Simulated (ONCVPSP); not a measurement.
# An ONCV potential for phosphorus, from input to tests

Aim: build the potential from the settings below, then test how well it stands in for the atom: other configurations, scattering, ghost states and the plane-wave cutoff that it needs.

The numbers are computed with ONCVPSP 4.0.1 (PBEsol, scalar-relativistic, spin-unpolarised reference atom).

**1. The atom and the settings**

The settings as typed:

```json
{"element": "phosphorus (P, Z = 15)", "type": "optimised norm-conserving Vanderbilt (ONCV)", "frozen core": "[He]", "valence charge": "13", "reference configuration": "2s2 2p6 3s2 3p3", "partial waves": "2s+3s: rc 1.00 bohr, ncon 4, nbas 8, qcut 14 1/bohr, 2 projectors; 2p+3p: rc 1.00 bohr, ncon 3, nbas 7, qcut 14.9 1/bohr, 3 projectors, debl 1.5 Ha; d scattering state at 0.41 Ha: rc 0.75 bohr, ncon 4, nbas 7, qcut 10.7 1/bohr, 1 projector", "local potential": "polynomial inside 0.65 bohr (lpopt 4, dvloc0 4 Ha)", "core correction": "not asked for"}
```

**2. Generating the potential**

P.dat reads:

```
# ATOM AND REFERENCE CONFIGURATION
# atsym  z   nc   nv     iexc    psfile
  P 15.00    1    4  -116133      upf
#
#   n    l    f
    1    0    2.00
    2    0    2.00
    2    1    6.00
    3    0    2.00
    3    1    3.00
#
# PSEUDOPOTENTIAL AND OPTIMIZATION
# lmax
    2
#
#   l,   rc,      ep,       ncon, nbas, qcut
    0    1.00    0.00    4    8   14.00
    1    1.00    0.00    3    7   14.90
    2    0.75    0.41    4    7   10.70
#
# LOCAL POTENTIAL
# lloc, lpopt,  rc(5),   dvloc0
    4    4    0.65    4.00
#
# VANDERBILT-KLEINMAN-BYLANDER PROJECTORs
# l, nproj, debl
    0    2    0.30
    1    3    1.50
    2    1    1.10
#
# MODEL CORE CHARGE
# icmod, fcfact, rcfact
    0    0.00    0.00
#
# LOG DERIVATIVE ANALYSIS
# epsh1, epsh2, depsh
   -8.00    5.00    0.04
#
# OUTPUT GRID
# rlmax, drl
    6.00    0.01
#
# TEST CONFIGURATIONS
# ncnf
    4
# nvcnf
#   n    l    f
    4
    2    0    2.00
    2    1    6.00
    3    0    2.00
    3    1    2.00
#
    4
    2    0    2.00
    2    1    6.00
    3    0    2.00
    3    1    1.00
#
    4
    2    0    2.00
    2    1    6.00
    3    0    2.00
    3    1    0.00
#
    4
    2    0    2.00
    2    1    5.00
    3    0    2.00
    3    1    3.00
#
```

The run is started by

```bash
$ oncvpsp.x < P.dat > P.out
```

The output, P.out (without the consistency checks and plot data):

```text
ONCVPSP  (Optimized Norm-Conservinng Vanderbilt PSeudopotential)
scalar-relativistic version 4.0.1

#   n    l    f        energy (Ha)
    1    0    2.00    -7.6448628E+01
    2    0    2.00    -6.3785399E+00
    2    1    6.00    -4.5690766E+00
    3    0    2.00    -5.1144803E-01
    3    1    3.00    -2.0137692E-01

Reference configufation results
  iterations    25
  all-electron total energy (Ha)   -3.41313405D+02

Begin loop to  construct optimized pseudo wave functions
and semi-local pseudopoentials for all angular momenta

Calculating optimized projector #   1

 for l=   0

    Fraction of norm inside rc  0.966200
    Optimizing pswf for qcut=  14.02 a_B^-1,  ecut=  98.23 Ha
    Residual kinetic energy error=  1.14D-08 Ha

    Energy error per electron        Cutoff
         Ha          eV             Ha
         0.01000     0.27211       29.77
         0.00100     0.02721       38.86
         0.00010     0.00272       46.81
         0.00001     0.00027       53.47

Calculating optimized projector #   2

 for l=   0

    Fraction of norm inside rc  0.074395
    Optimizing pswf for qcut=  14.02 a_B^-1,  ecut=  98.23 Ha
    Residual kinetic energy error=  3.61D-08 Ha

    Energy error per electron        Cutoff
         Ha          eV             Ha
         0.01000     0.27211       21.96
         0.00100     0.02721       30.29
         0.00010     0.00272       52.39
         0.00001     0.00027       73.95

   Wellstate for l =  1  n =  4
     eigenvalue =   1.2986
     asymptotic potential =   1.7986
     half-point radius =  3.0516

Calculating optimized projector #   1

 for l=   1

    Fraction of norm inside rc  0.962176
    Optimizing pswf for qcut=  14.89 a_B^-1,  ecut= 110.89 Ha
    Residual kinetic energy error=  1.53D-06 Ha

    Energy error per electron        Cutoff
         Ha          eV             Ha
         0.01000     0.27211       71.17
         0.00100     0.02721       84.30
         0.00010     0.00272       94.57
         0.00001     0.00027      102.94

Calculating optimized projector #   2

 for l=   1

    Fraction of norm inside rc  0.045695
    Optimizing pswf for qcut=  14.89 a_B^-1,  ecut= 110.89 Ha
    Residual kinetic energy error=  8.24D-07 Ha

    Energy error per electron        Cutoff
         Ha          eV             Ha
         0.01000     0.27211       58.99
         0.00100     0.02721       76.40
         0.00010     0.00272       90.02
         0.00001     0.00027      100.47

Calculating optimized projector #   3

 for l=   1

    Fraction of norm inside rc  0.058179
    Optimizing pswf for qcut=  14.89 a_B^-1,  ecut= 110.89 Ha
    Residual kinetic energy error=  1.69D-06 Ha

    Energy error per electron        Cutoff
         Ha          eV             Ha
         0.01000     0.27211       62.64
         0.00100     0.02721       79.96
         0.00010     0.00272       93.32
         0.00001     0.00027      103.58

   Wellstate for l =  2  n =  3
     eigenvalue =   0.4100
     asymptotic potential =   0.9100
     half-point radius =  3.4986

Calculating optimized projector #   1

 for l=   2

    Fraction of norm inside rc  0.015923
    Optimizing pswf for qcut=  10.67 a_B^-1,  ecut=  56.96 Ha
    Residual kinetic energy error=  3.84D-04 Ha

    Energy error per electron        Cutoff
         Ha          eV             Ha
         0.01000     0.27211       23.00
         0.00100     0.02721       46.41
         0.00010     0.00272      115.62
         0.00001     0.00027      273.03

Construct Vanderbilt / Kleinmman-Bylander projectors

B matrix Hermiticity error, ll=   0
   1   2    7.7365E-04

  Orthonormal projector coefficients  2.7859E+00 -1.9534E+00

B matrix Hermiticity error, ll=   1
   1   2    4.0789E-04
   1   3   -5.6087E-04
   2   3    4.5515E-05

  Orthonormal projector coefficients -2.0195E+01 -8.6393E+00 -1.5984E+00

Pseudoatom total energy -121.746857

Diagnostic tests using Vanderbilt-Kleinman-Bylander pseudopotentials
  1 or more projectors used as specified by nproj input data

   l    rcore       rmatch      e in        delta e   norm test  slope test

   0   1.0041475   1.0346356  -6.3785399   0.0000176   1.0002573   1.0002260
   0   1.0041475   1.0346356  -0.5114480   0.0000134   1.0000460   1.0000354

   1   1.0041475   1.0346356  -4.5690766  -0.0000149   1.0001923   1.0001884
   1   1.0041475   1.0346356  -0.2013769   0.0000111   1.0000487   1.0000664
   1   1.0041475   1.0346356   1.2986231  -0.0000237   1.0002700   1.0002700

   2   0.7535194   0.7763979   0.4100000   0.0001861   1.0000067   1.0000067

 Testing for bound ghosts
   n   l    E NL Schr. Eq   E Basis Diag.   E Cutoff

   1   0       -6.378522       -6.378520    262.00
   2   0       -0.511435       -0.359118    262.00

   2   1       -4.569091       -4.569063    301.61
   3   1       -0.201366        0.058400    301.61

 Testing for highly-localized positive-energy ghosts
       l    <radius>/rc     E Basis Diag.   E Cutoff

Test configuration 0

   n   l     f        eae           eps        diff
   1   0  2.0000  -76.44862841
   2   0  2.0000   -6.37853986   -6.37852224    1.76D-05
   2   1  6.0000   -4.56907659   -4.56909147   -1.49D-05
   3   0  2.0000   -0.51144803   -0.51143467    1.34D-05
   3   1  3.0000   -0.20137692   -0.20136583    1.11D-05

    Total energies and differences
      AE_ref= -3.41313405D+02  AE_tst= -3.41313405D+02  dif=  0.00D+00
      PS_ref= -1.21746857D+02  PS_tst= -1.21746857D+02  dif= -2.13D-13
      PSP excitation error=  2.13D-13

Test configuration 1

   n   l     f        eae           eps        diff
   1   0  2.0000  -76.84685028
   2   0  2.0000   -6.76886262   -6.76856552    2.97D-04
   2   1  6.0000   -4.96014388   -4.95884292    1.30D-03
   3   0  2.0000   -0.85361955   -0.85360817    1.14D-05
   3   1  2.0000   -0.52112793   -0.52107050    5.74D-05

    Total energies and differences
      AE_ref= -3.41313405D+02  AE_tst= -3.40957002D+02  dif=  3.56D-01
      PS_ref= -1.21746857D+02  PS_tst= -1.21390461D+02  dif=  3.56D-01
      PSP excitation error=  7.24D-06

Test configuration 2

   n   l     f        eae           eps        diff
   1   0  2.0000  -77.33751556
   2   0  2.0000   -7.24264896   -7.24203004    6.19D-04
   2   1  6.0000   -5.43541786   -5.43164552    3.77D-03
   3   0  2.0000   -1.24568710   -1.24565213    3.50D-05
   3   1  1.0000   -0.89082118   -0.89061249    2.09D-04

    Total energies and differences
      AE_ref= -3.41313405D+02  AE_tst= -3.40254658D+02  dif=  1.06D+00
      PS_ref= -1.21746857D+02  PS_tst= -1.20688200D+02  dif=  1.06D+00
      PSP excitation error=  9.03D-05

Test configuration 3

   n   l     f        eae           eps        diff
   1   0  2.0000  -77.91121725
   2   0  2.0000   -7.78884826   -7.78785541    9.93D-04
   2   1  6.0000   -5.98397377   -5.97637498    7.60D-03
   3   0  2.0000   -1.67407012   -1.67395515    1.15D-04

    Total energies and differences
      AE_ref= -3.41313405D+02  AE_tst= -3.39162989D+02  dif=  2.15D+00
      PS_ref= -1.21746857D+02  PS_tst= -1.19596833D+02  dif=  2.15D+00
      PSP excitation error=  3.92D-04

Test configuration 4

   n   l     f        eae           eps        diff
   1   0  2.0000  -78.05066261
   2   0  2.0000   -7.51484647   -7.50132374    1.35D-02
   2   1  5.0000   -5.75994733   -5.67857549    8.14D-02
   3   0  2.0000   -0.96969338   -0.97043044   -7.37D-04
   3   1  3.0000   -0.60856833   -0.60637868    2.19D-03

    Total energies and differences
      AE_ref= -3.41313405D+02  AE_tst= -3.36163339D+02  dif=  5.15D+00
      PS_ref= -1.21746857D+02  PS_tst= -1.16634122D+02  dif=  5.11D+00
      PSP excitation error=  3.73D-02
```

Wall time 3.1 s (1 thread, shared host).

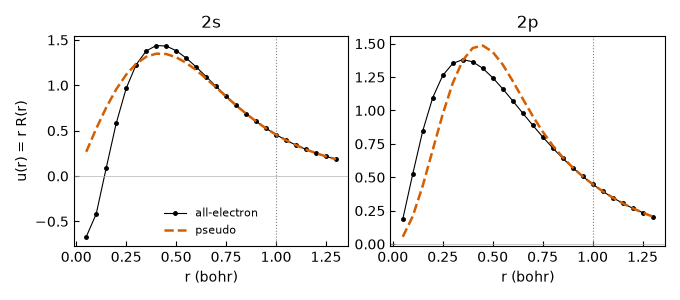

Bound waves of the atom and their pseudo partners (2s, 2p), with the matching radii dotted. The curves join 26 sampled radii.

**3. Transferability, from the output's test configurations**

Excitation and ionisation energies from 2s2 2p6 3s2 3p3, with the error of the potential.

| valence configuration | charge | ΔE all-electron (eV) | error AE − PS (meV) |
| --- | --- | --- | --- |
| 2s2 2p6 3s2 3p2 | +1 | 9.698 | +0.2 |
| 2s2 2p6 3s2 3p1 | +2 | 28.810 | +2.5 |
| 2s2 2p6 3s2 3p0 | +3 | 58.516 | +11 |
| 2s2 2p5 3s2 3p3 | +1 | 140.140 | +1015 |

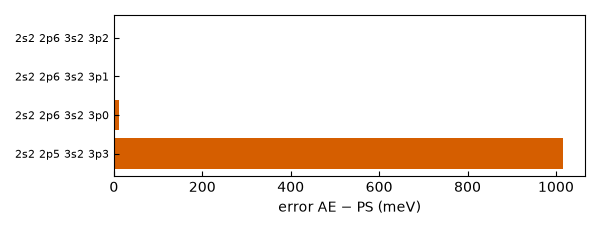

Error of the potential in each test configuration.

**4. Logarithmic derivatives**

Taken from the files of the generation run. The phase is arctan(r·R′/R) of the radial function R, unwrapped, with energies in Ha. A pole is an energy at which the radial function vanishes at the test radius. The pseudo phase is shifted by a multiple of π to meet the all-electron one at the reference energy. Levels narrower than the energy grid can be missing from the poles. The last column is the largest difference on the grid between −0.5 and +0.5 Ha.

| channel | radius (bohr) | reference (Ha) | poles AE | poles PS | window around the reference with phases within 0.05 rad (Ha) | largest difference near zero (rad) |
| --- | --- | --- | --- | --- | --- | --- |
| s | 1.02 | -0.51 | -5.77 | -5.77 | the whole range | 0.000 |
| p | 1.02 | -0.20 | -4.04 | -4.04 | the whole range | 0.000 |
| d | 0.76 | 0.41 | none | none | the whole range | 0.000 |

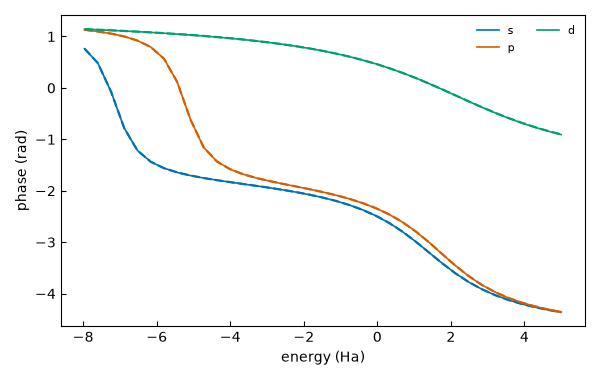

Phases by channel: all-electron solid, pseudo dashed.

**5. Convergence and ghost test**

Read off the output, the cutoffs (Ha) at which the residual kinetic energy of the hardest occupied pseudo-wave falls to 1 and 0.1 mHa per electron: 84 Ha and 95 Ha.

The program's own ghost test: no bound ghost flagged; no localised positive-energy state flagged.

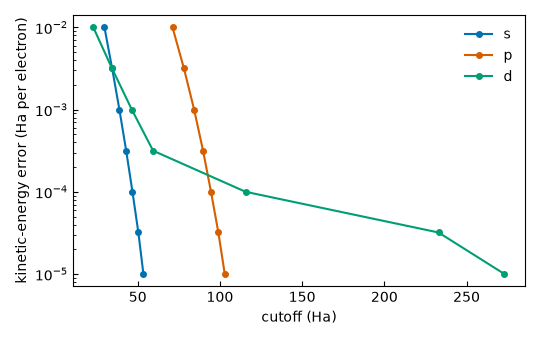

Convergence profile of the first projector's wave in each channel.

**6. Results**

| quantity | value |
| --- | --- |
| cutoffs for 1 and 0.1 mHa per electron, occupied waves | 84 Ha and 95 Ha |
| bound ghosts | none found |
| GHOST(+) flags | none at low energy |
| largest test error (AE − PS) | +1015 meV, for 2s2 2p5 3s2 3p3 |
| largest phase difference near zero energy, channels read | 0.000 rad |

**Reading.** By total energies transferability is poor: the largest error is 1015 meV on 140.1 eV, for 2s2 2p5 3s2 3p3. That test lies far up in energy; among those under 40 eV, nearer to bonding, the largest error is 2.5 meV. The potential is very hard: the looser tolerance needs 84 Ha. It is free of bound ghosts as far as tested. Near zero energy the phases of the channels with partial waves agree within 0.001 rad.
